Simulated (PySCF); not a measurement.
## Run report: Cd, atomic calculation

- system: Cd, configuration 1s2 2s2 2p6 3s2 3p6 3d10 4s2 4p6 4d10 5s2, multiplicity 1.
- method: unrestricted HF, STO-3G, non-relativistic, point nucleus (PySCF)

**The input**
```python
from pyscf import gto, scf, dft, mp, cc
import basis_set_exchange as bse
mol = gto.M(atom="Cd 0 0 0", charge=0, spin=0, symmetry="D2h",
            basis=gto.basis.parse(bse.get_basis("STO-3G", elements=["Cd"], fmt="nwchem", header=False)))
mf = scf.UHF(mol)
mf.irrep_nelec = {'Ag': (9, 9), 'B1g': (2, 2), 'B2g': (2, 2), 'B3g': (2, 2), 'B1u': (3, 3), 'B2u': (3, 3), 'B3u': (3, 3)}
mf.kernel()
```

The script is an equivalent of what the driver set up; the driver started from orbitals of its own, so the log can be shorter than this script's would be, and it computed the properties (radii, ⟨L²⟩, response) afterwards. It held the occupations shell by shell, which the script's counts by irreducible representation don't always enforce.

The run was one of a batch that the task file lists, launched with:
```bash
OMP_NUM_THREADS=1 python <driver script> TASK.json OUT
```

**Output (extracts)**
```
damping factor = 0
level_shift factor = 0
DIIS = <class 'pyscf.scf.diis.CDIIS'>
diis_start_cycle = 1
diis_space = 10
diis_damp = 0
SCF conv_tol = 1e-09
SCF conv_tol_grad = None
number electrons alpha = 24  beta = 24
cycle= 1 E= -5411.53271602607  delta_E= -1.82e-12  |g|= 5.56e-09  |ddm|= 2.18e-08
converged SCF energy = -5411.53271602607  <S^2> = 1.0658141e-14  2S+1 = 1
```

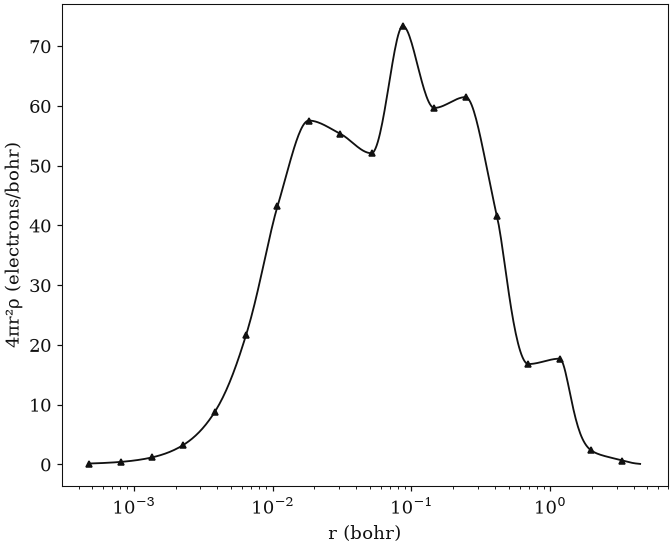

Figure 1. Spherically averaged radial density 4πr²ρ of the mean field; markers are the stored points, which are sparse, and the line is a monotone interpolation between them. The largest stored value is 73.4 electrons/bohr at r = 0.087 bohr. Root-mean-square radii of the shells: 3p 0.384, 3s 0.391, 4s 1.01, 4p 1.05, 4d 1.22, 5s 2.79 bohr.

**What the run reported**

- outcome: converged
- total energy: −5411.5327 hartree
- kinetic energy: 5411.1187 hartree
- −E/T (1 by the virial theorem at the basis-set limit): 1.0001
- SCF iterations: 1
- hardware: 1 thread of Intel Xeon, 136 GiB of memory available, shared host

**What is odd here**

The input is odd on purpose: minimal basis. The program ran to the end. Its numbers are those of this setting; this run alone doesn't show how far the oddity moves them. Relativity is left out, which matters for an atom this heavy.

The PySCF run behind this took 0.04 s of wall time on one thread of Intel Xeon 6975P-C. The machine was shared with other jobs. Work shared with other runs, such as the integrals, isn't counted.
